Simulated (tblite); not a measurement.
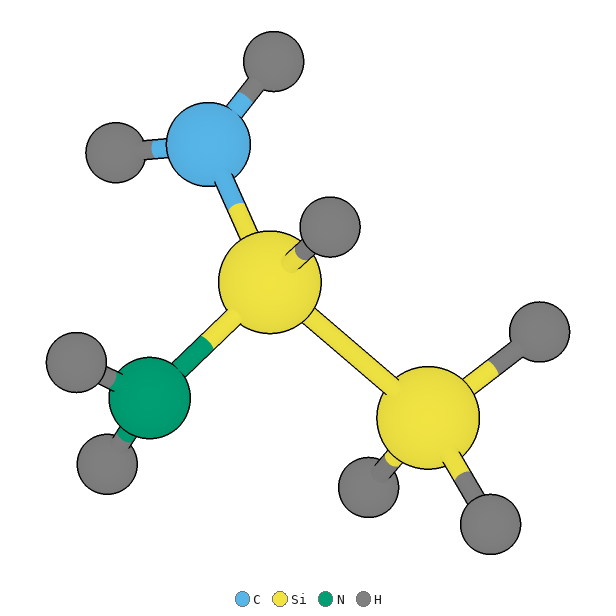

The picture comes from a calculation with tblite.

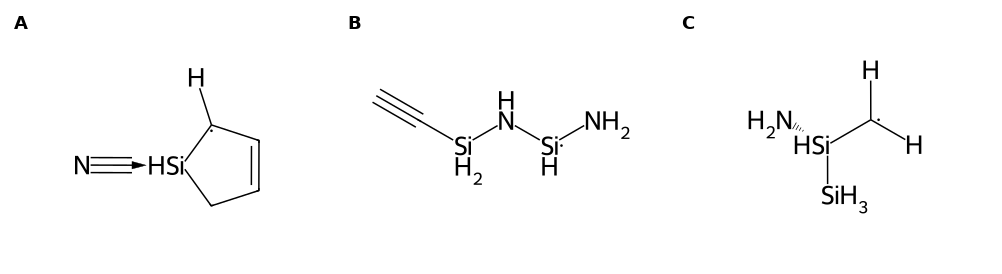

The first picture shows one of the molecules drawn in the second. Which?

Answer. C, `[CH2][Si@@H](N)[SiH3]`.

Timing: 3 timed runs behind this (inputs of 12 to 13 atoms) took 0.17 to 0.32 s of wall time each, on one thread of AMD EPYC 9R45 or Arm Neoverse V2. The hosts were shared with other jobs.
